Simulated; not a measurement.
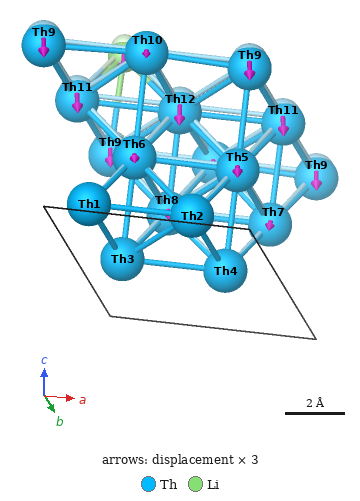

This is a constrained relaxation of a slab of composition LiTh$_{12}$. The starting structure is drawn faded, the final one solid; purple arrows show the displacements, magnified 3 times.

A ball-and-stick model of the cell of the calculation, outlined in the plane, without the vacuum, seen from a free direction.

It is Li on Th(111), set down by a guess. The run was meant to prepare an end point of a later path (adatom hop) calculation, from a guessed geometry; whether the relaxed structure still is that end point isn't judged here. 4 atoms are held fixed.

Computed with DFT PBE, scalar-relativistic, plane waves, PAW.

Input file:
```yaml
crystal:
  lattice:
    - [7.184205, 0.0, 0.0]
    - [3.592102, 6.221704, 0.0]
    - [0.0, 0.0, 18.865879]
  atoms:
    - { symbol: Th, position: [0.1666667, 0.1666667, 0.0530057] }
    - { symbol: Th, position: [0.6666667, 0.1666667, 0.0530057] }
    - { symbol: Th, position: [0.1666667, 0.6666667, 0.0530057] }
    - { symbol: Th, position: [0.6666667, 0.6666667, 0.0530057] }
    - { symbol: Th, position: [-0.1666667, 0.3333333, 0.2084684] }
    - { symbol: Th, position: [0.3333333, 0.3333333, 0.2084684] }
    - { symbol: Th, position: [-0.1666667, 0.8333333, 0.2084684] }
    - { symbol: Th, position: [0.3333333, 0.8333333, 0.2084684] }
    - { symbol: Th, position: [0.0, 0.0, 0.363931] }
    - { symbol: Th, position: [0.5, 0.0, 0.363931] }
    - { symbol: Th, position: [0.0, 0.5, 0.363931] }
    - { symbol: Th, position: [0.5, 0.5, 0.363931] }
    - { symbol: Li, position: [0.1791249, 0.661699, 0.511287] }
basis:
  ecutwfc: 420.0
kpoints:
  mp_grid: { grid: [4, 4, 1] }
hamiltonian:
  xc: pbe
scf:
  occupations: { method: gaussian, width: 0.15 }
  lower_state_search: "off"
relax:
  f_tol: 0.03
  max_steps: 60
  adjacent_minimum: "off"
  constraints: [{ sites: [0, 1, 2, 3] }]
output:
  write_density: true
  write_potential: true
  elf: true
  volumetric_format: npy
```

Command:
```bash
dft run input.yaml --threads 4 --pin off --max-ram 10240MiB --backend cpu --events-out ev --progress --plain --runs-dir out
```

What did the optimiser do to the structure, and how much energy did it gain?

The energy falls by 0.166 eV per cell of the calculation in 2 accepted moves (3 points after the start). Largest force component left free by the constraints: 0.3 eV/Å at the start, 0.027 eV/Å at the end. 1 step only repeated the SCF at the same geometry. The largest move is that of Li13, 0.35 Å along the normal (−c). By element the largest moves are Li 0.35 Å, Th 0.28 Å. The cell stays as it was. Near-neighbour distances that change, for instance: Th1–Th5 3.592 → 3.460 Å, Th1–Th6 3.592 → 3.475 Å, Th2–Th6 3.592 → 3.476 Å, Th6–Th11 3.592 → 3.489 Å. The run took 46 s on 4 threads of Intel(R) Xeon(R) 6975P-C (Granite Rapids), on a shared host, peak memory 2.2 GiB.

Limits of the set-up: the periodic images lie only 7.2 Å apart, so the values are limited by the cell's size.
